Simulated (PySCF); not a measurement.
**Run report: C10H14, NMR shielding calculation**

C10H14, SMILES C#C[C@H]1C[C@@H]2CCCC[C@@H]21, computed with GIAO CAM-B3LYP/pcSseg-1 NMR shielding, non-relativistic, IEF-PCM acetone (PySCF 2.14.0).

The geometry comes from this level: GFN2-xTB. Figures and captions count atoms from 1; the log counts them from 0 in places.

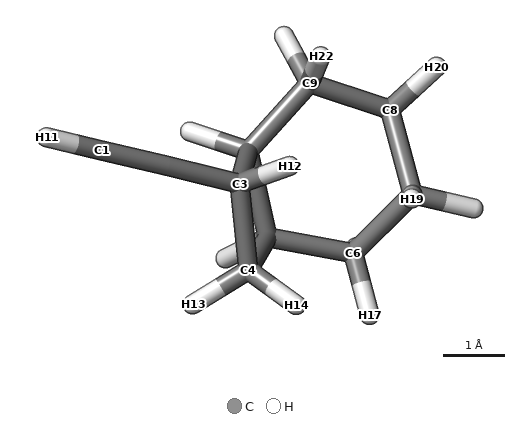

*The input geometry (stick view, seen at a tilt; atoms are numbered from 1 in the order of the input).*

Bond lengths as drawn: C–C 1.20 to 1.55 Å and C–H 1.05 to 1.09 Å.

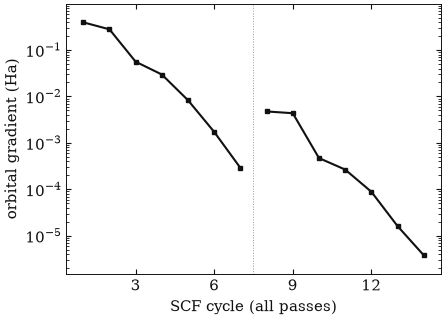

*Convergence of the self-consistent field: orbital gradient against the SCF cycle. The dotted line marks the change from a coarse to the final integration grid.*

The first 7 cycles use a coarse grid, the final grid takes over at cycle 8, and the field converges after 14 cycles in all.

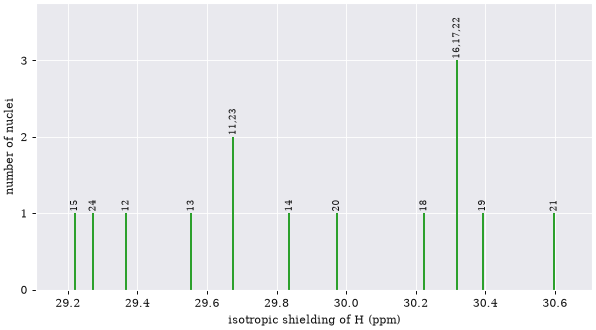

*Isotropic shieldings of the hydrogen nuclei in this fixed geometry, labelled by atom number; shielding grows to the right, so chemical shift grows to the left.*

The least shielded is H15 (29.2 ppm), the most shielded H21 (30.6 ppm).

The input that produced these results follows, with the program's output.

**Input file**
```
{"job": {"xc": "CAM-B3LYP", "basis": "pcSseg-1", "solvent": "acetone", "kind": "nmr", "pop": false}, "charge": 0, "multiplicity": 1}
C      3.937748     0.324133     0.709683
C      2.740726     0.357995     0.709168
C      1.301500     0.402696     0.660773
C      0.684441     1.665039     0.027140
C     -0.111879     0.789334    -0.956336
C     -1.622640     0.819073    -0.751815
C     -2.052200    -0.076559     0.403141
C     -1.659259    -1.511522     0.076206
C     -0.138394    -1.688389     0.058370
C      0.639570    -0.466268    -0.441167
H      4.986040     0.292203     0.727179
H      0.900754     0.192570     1.655733
H      1.421306     2.305938    -0.453295
H      0.080186     2.266511     0.703949
H      0.112503     1.015070    -2.001267
H     -2.121881     0.471996    -1.660115
H     -1.938026     1.851158    -0.578236
H     -3.133494    -0.008064     0.539404
H     -1.576481     0.242455     1.331738
H     -2.091416    -2.202380     0.802880
H     -2.071055    -1.765640    -0.903396
H      0.204954    -1.914439     1.071423
H      0.105255    -2.557168    -0.556528
H      1.390007    -0.785979    -1.167077
```

The first line tells a small driver script what to run in PySCF; the rest is the geometry in Å.

Run as:
```bash
OMP_NUM_THREADS=1 python <driver script> task.json out
```

**Log**
```
coarse grid: 19544 points
cycle   1  E = -388.9926151240  dE =  1.815e+00  |g| = 3.944e-01  |ddm| = 4.593e+00
cycle   2  E = -389.0180302146  dE = -2.542e-02  |g| = 2.788e-01  |ddm| = 7.399e-01
cycle   3  E = -389.0365914625  dE = -1.856e-02  |g| = 5.598e-02  |ddm| = 2.722e-01
cycle   4  E = -389.0371687316  dE = -5.773e-04  |g| = 2.968e-02  |ddm| = 7.953e-02
cycle   5  E = -389.0373668568  dE = -1.981e-04  |g| = 8.288e-03  |ddm| = 2.539e-02
cycle   6  E = -389.0373821098  dE = -1.525e-05  |g| = 1.723e-03  |ddm| = 7.669e-03
cycle   7  E = -389.0373828697  dE = -7.599e-07  |g| = 2.895e-04  |ddm| = 1.829e-03
final grid: 187288 points
cycle   8  E = -389.1277755289  dE = -6.121e-05  |g| = 4.759e-03  |ddm| = 6.250e-02
cycle   9  E = -389.1277767954  dE = -1.267e-06  |g| = 4.359e-03  |ddm| = 1.174e-02
cycle  10  E = -389.1277814711  dE = -4.676e-06  |g| = 4.720e-04  |ddm| = 4.184e-03
cycle  11  E = -389.1277815109  dE = -3.981e-08  |g| = 2.667e-04  |ddm| = 8.246e-04
cycle  12  E = -389.1277815261  dE = -1.526e-08  |g| = 8.887e-05  |ddm| = 2.881e-04
cycle  13  E = -389.1277815280  dE = -1.866e-09  |g| = 1.620e-05  |ddm| = 8.134e-05
cycle  14  E = -389.1277815281  dE = -6.935e-11  |g| = 3.820e-06  |ddm| = 2.120e-05
converged SCF energy = -389.1277815281

GIAO shielding tensors (ppm)
atom      isotropic    diamagn.    paramagn.     s11        s22        s33       span
  0 C      107.815     257.006    -149.191     42.178     43.667    237.601    195.423
  1 C       87.148     257.237    -170.089    -22.317    -19.788    303.550    325.867
  2 C      152.301     250.330     -98.029    135.016    149.623    172.264     37.247
  3 C      151.744     249.446     -97.702    135.248    141.009    178.975     43.728
  4 C      157.011     246.983     -89.973    150.433    154.421    166.177     15.744
  5 C      150.448     245.231     -94.783    142.052    146.404    162.887     20.835
  6 C      162.481     246.528     -84.047    158.594    162.026    166.821      8.227
  7 C      158.441     245.340     -86.899    148.312    160.521    166.491     18.180
  8 C      154.475     243.119     -88.643    136.463    156.580    170.383     33.919
  9 C      148.149     245.691     -97.542    130.976    144.603    168.869     37.893
 10 H       29.672      33.680      -4.008     24.612     24.665     39.739     15.127
 11 H       29.367      29.136       0.231     25.042     31.165     31.894      6.851
 12 H       29.554      30.538      -0.983     26.074     28.230     34.360      8.286
 13 H       29.837      30.570      -0.733     26.645     28.375     34.490      7.844
 14 H       29.219      31.830      -2.611     24.104     28.749     34.805     10.701
 15 H       30.308      30.278       0.030     25.866     28.277     36.782     10.916
 16 H       30.318      29.740       0.578     25.998     28.452     36.505     10.507
 17 H       30.223      28.406       1.817     25.061     27.765     37.845     12.783
 18 H       30.392      30.863      -0.470     27.212     29.315     34.650      7.438
 19 H       29.973      28.421       1.552     25.262     27.798     36.857     11.595
 20 H       30.598      29.878       0.720     26.367     28.529     36.896     10.529
 21 H       30.329      29.971       0.357     25.352     30.386     35.248      9.895
 22 H       29.678      29.470       0.209     24.247     28.687     36.102     11.855
 23 H       29.272      32.215      -2.942     25.525     29.184     33.108      7.583
```

**Results in brief**

- outcome: converged
- total energy: −389.127782 hartree
- HOMO: −8.86 eV
- LUMO: 2.12 eV
- dipole moment: 1.33 D
- isotropic shielding, C: 87.1 to 162.5 ppm
- isotropic shielding, H: 29.2 to 30.6 ppm
- hardware: 1 CPU thread, shared host
- wall time: 62 s
- peak memory: 1.5 GiB

Hardware used: one thread of Arm Neoverse V2. The machine was shared with other jobs.
